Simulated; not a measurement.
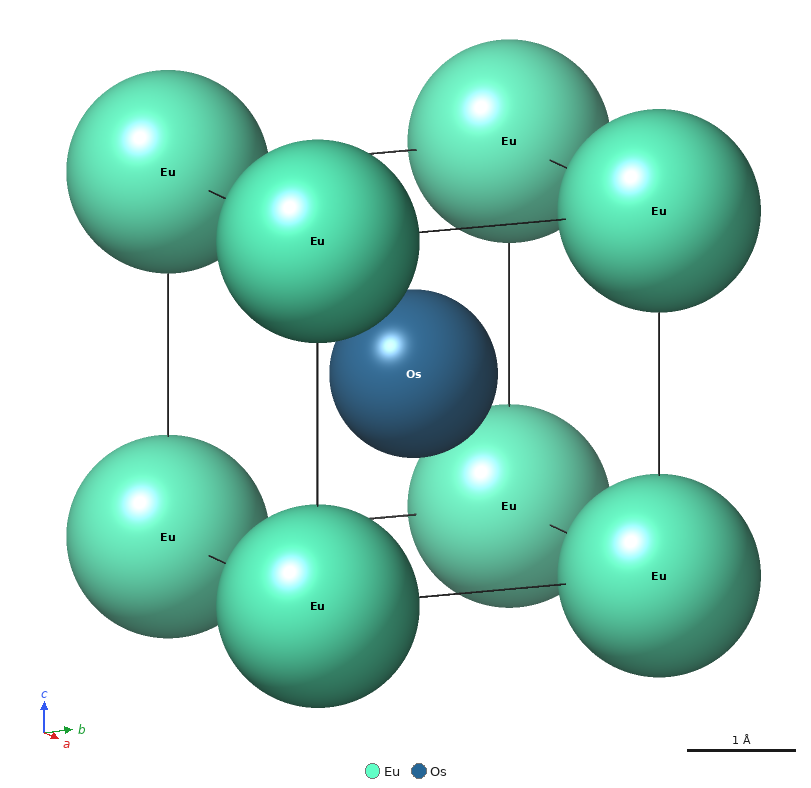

A spheres-only rendering, viewed slightly off an axis. The edges of the conventional unit cell are marked.

EuOs, caesium chloride (CsCl, B2) type, space group Pm-3m (No. 221), a = 3.456 Å, b = 3.456 Å, c = 3.456 Å, α = 90.00°, β = 90.00°, γ = 90.00°. The structure comes from a structure type filled with these elements by a generator (whether the compound takes this form wasn't checked). Earlier steps of the study, as a rule a relaxation of our own, may have changed the cell and positions, so they can lie some per cent off the listed ones. It was run through an electronic-structure code as a DFT input.

This one geometry was computed with an electronic-structure code (DFT, plane waves, PAW) at five levels of theory: LDA, PBE, PBE with spin-orbit coupling, PBEsol and r2SCAN.

Which level gives the highest pressure at this volume, and what does that say about its equilibrium volume?

Highest: PBE (0.0 GPa) and PBE with spin-orbit coupling (0.5 GPa), which points to the largest equilibrium volume. Lowest, with the smallest volume: LDA (-9.5 GPa). Levels within 0.5 GPa of each other can't be told apart.

How does the band gap change with the level of theory?

All levels give a metal.

Collect the results in a table.

| level | cutoff (eV) | k-mesh of the run's cell | gap (eV) | pressure (GPa) | absolute moment (μB/atom) |
| --- | --- | --- | --- | --- | --- |
| LDA | 420 | 10×10×10 | metal | -9.5 | 3.53 |
| PBE | 420 | 10×10×10 | metal | 0.0 | 3.62 |
| PBE with spin-orbit coupling | 420 | 10×10×10 | metal | 0.5 | 3.54 |
| PBEsol | 420 | 10×10×10 | metal | -5.9 | 3.59 |
| r2SCAN | 500 | 10×10×10 | metal | -0.7 | 3.77 |

Gaps are taken on the k-mesh, the band path or extra points of each run.

Wall-clock times with 2 atoms in the input: PBEsol single point, 3.4 s; LDA single point, 3.5 s; PBE single point, 8.7 s; r2SCAN single point, 32 s; PBE single point with spin-orbit coupling, 84 s. They ran on 2 threads of Arm Neoverse V2. Launch command: `dft run input.yaml --threads 2 --pin off --max-ram 2662MiB --backend cpu --events-out ev --progress --plain --runs-dir out`. This isn't a like-for-like benchmark. The hosts were shared, so the times are rough. The program was a development build.
